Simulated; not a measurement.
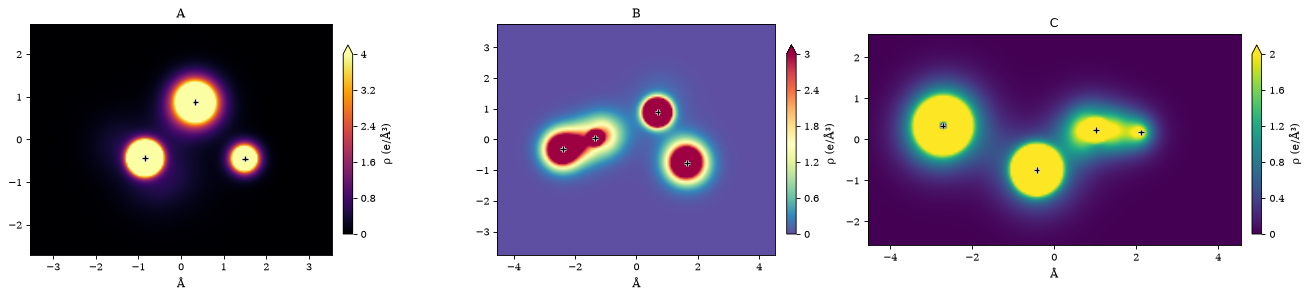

The total electron density of 3 systems, each on a plane through atoms (crosses mark nuclei in the plane).

Level of theory: isolated molecule in a Gaussian basis; Kohn-Sham density functional theory, functional PBE0.

System 1: CH$_{3}$AlFO$_{2}$ (charge +1), the plane of atoms C1, Al2 and O5. Geometry: B3LYP-D3(BJ)/6-311G**.

```xyz
8

C     2.2368    0.2874    1.2308
Al    0.5970    1.7587    1.2951
F     1.2767    2.7664    0.1715
O     3.1144   -0.3991    1.2021
O    -0.6318    0.8273    0.1724
H     0.0713    1.8038    2.7447
H    -1.4392    0.3677    0.4497
H    -0.6666    1.0062   -0.7815
```

System 2: CHGeI (SMILES [CH]#[Ge][I]), the molecular plane. Geometry: B3LYP-D3(BJ)/def2-SVP; core potentials replace the inner electrons of I.

```xyz
4

C     0.8056    1.1886   -0.2604
Ge    0.5479   -0.3675    0.5075
I     2.4364   -2.0516    0.6907
H     0.3005    2.1243   -0.5248
```

System 3: FH$_{2}$LiSi, the plane of atoms F1, Li2 and Si3. Geometry: PBE0-D4/def2-TZVP.

```xyz
5

F    -1.0560    1.9754   -0.7135
Li   -1.7449    0.3869   -0.3642
Si   -0.8869    1.2993   -2.3489
H     0.5631    1.6172   -2.6111
H    -1.5246    2.4040   -3.1523
```

**Which map belongs to which system?**

Panel A is system 3, FH$_{2}$LiSi: the plane holds F, Li and Si. Li–F (1.77 Å): the density is about 0.51 e/Å³ at the midpoint. Panel B is system 1, CH$_{3}$AlFO$_{2}$: the plane holds C, Al and O. C–O (1.11 Å): ρ at the midpoint is about 4.4 e/Å³. Panel C is system 2, CHGeI: the plane holds C, Ge, I and H. C–Ge (1.75 Å): ρ at the midpoint is about 1.1 e/Å³.

Time and hardware: 3 timed runs behind this (inputs of 4 to 8 atoms) needed 2.2 to 7.8 s of wall time each, on 1 to 2 threads of Arm Neoverse V1 or Arm Neoverse V2. Launch command of the longest: `dft run input.yaml --threads 1 --pin off --max-ram 2610MiB --events-out events.jsonl --progress --plain --runs-dir runs`. The hosts were shared with other jobs. The program was a development build.
